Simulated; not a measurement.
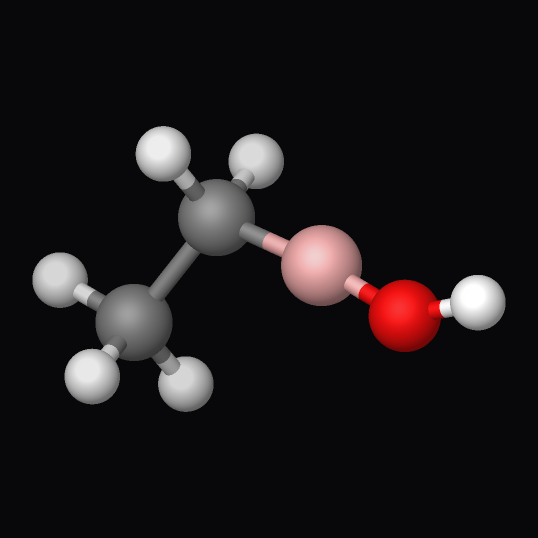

Rendered structure (ball-and-stick style). Colours: carbon grey, boron pink, oxygen red, hydrogen white.

The species has charge +1 and is a spin singlet. Computed geometry: PBE0-D4/def2-TZVP optimisation. No frequency run is at hand to confirm it as a minimum.

Describe the molecule.

It has 10 atoms: 2 carbon, 6 hydrogen, 1 boron and 1 oxygen (C₂H₆BO⁺). This geometry has Cs symmetry. Coordination: 2 C tetrahedral; 1 B linear; 1 O bent.

Time and hardware: the PBE0-D4/def2-TZVP run behind this (10 atoms in its input) took 45 s of wall time on 2 threads of Arm Neoverse V1. The host was shared with other jobs. The program was a development build.
